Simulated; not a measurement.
**Cd2SeO (ordered alloy on zincblende lattice): testing the settings of optics runs**

Aim: run 1 optics input for Cd2SeO (ordered alloy on zincblende lattice) as typed, and read from each log whether it ends well.

Method: plane waves, PAW; settings as the input shows.

### 1 The system as given

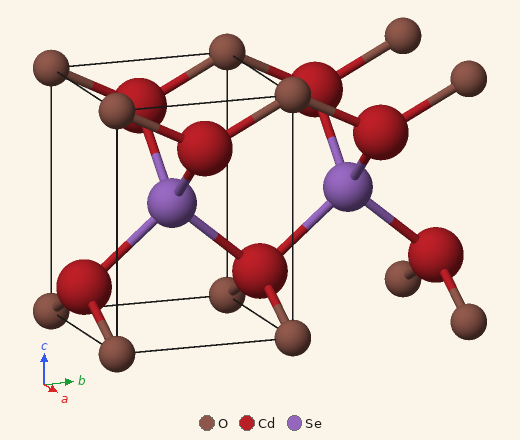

Start, viewed slightly off an axis; oxygen brown, cadmium red, selenium purple. 1×2×1 cells are drawn. Atoms on the faces are drawn again on the opposite ones.

Structure file:

```cif
data_structure
_symmetry_space_group_name_H-M 'P-4m2'
_symmetry_Int_Tables_number 115
_cell_length_a 4.0169
_cell_length_b 4.0169
_cell_length_c 5.3611
_cell_angle_alpha 90.000
_cell_angle_beta 90.000
_cell_angle_gamma 90.000
_cell_volume 86.51
loop_
_atom_site_label
_atom_site_type_symbol
_atom_site_symmetry_multiplicity
_atom_site_Wyckoff_symbol
_atom_site_fract_x
_atom_site_fract_y
_atom_site_fract_z
_atom_site_occupancy
O1 O 1 a 0.00000 0.00000 0.00000 1
Cd1 Cd 2 g 0.00000 0.50000 0.81257 1
Se1 Se 1 c 0.50000 0.50000 0.50000 1
```

The cell was relaxed beforehand with r2SCAN; those runs aren't shown.

For scale, an earlier run with the standard settings (PBE, 6×6×4, gaussian width 0.1 eV, scissors 0 eV) gave tallest peak of ε₂: 7.5 at 6.65 eV.

### 2 Run 1

The input, input.yaml:

```yaml
crystal:
  lattice:
    - [4.0169410416, 0.0, 0.0]
    - [0.0, 4.0169410416, 0.0]
    - [0.0, 0.0, 5.3610931608]
  atoms:
    - { symbol: O, position: [0.0, 0.0, 0.0] }
    - { symbol: Cd, position: [0.0, 0.5, 0.8125683845] }
    - { symbol: Se, position: [0.5, 0.5, 0.5] }
    - { symbol: Cd, position: [0.5, 0.0, 0.1874316155] }
kpoints:
  mp_grid: { grid: [4, 4, 4] }
hamiltonian:
  xc: pbe
scf:
  occupations: { method: fermi_dirac, width: 0.02 }
output:
  optics:
    e_range: [12, 0]
    de: 0.05
    sigma: 0.25
    scissors: 0
    scheme: fermi_dirac
    drude_damping: 0.05
    bands: { spectra_wanted_up_to: 6 }
```

Launch:

```console
> dft run input.yaml --threads 4 --pin off --max-ram 3686MiB --backend cpu --events-out ev --progress --plain --runs-dir out
```

Output:

```text
Error: invalid value for `output.optics.e_range`: [12, 0] eV must be finite with min < max
```

It took 0.05 s on 4 threads of Arm Neoverse V2, shared host; peak memory 0.075 GiB.

Diagnosis: The program refused the input. The photon range runs backwards. Fix: put the lower energy first.

### 3 Summary

| run | settings | ended | fault | time |
| --- | --- | --- | --- | --- |
| 1 | PBE, 4×4×4, fermi-dirac width 0.25 eV, scissors 0 eV | refused | the photon range runs backwards | 0.05 s |

1 refused. No run passed without a fault or warning, so no result is quoted.
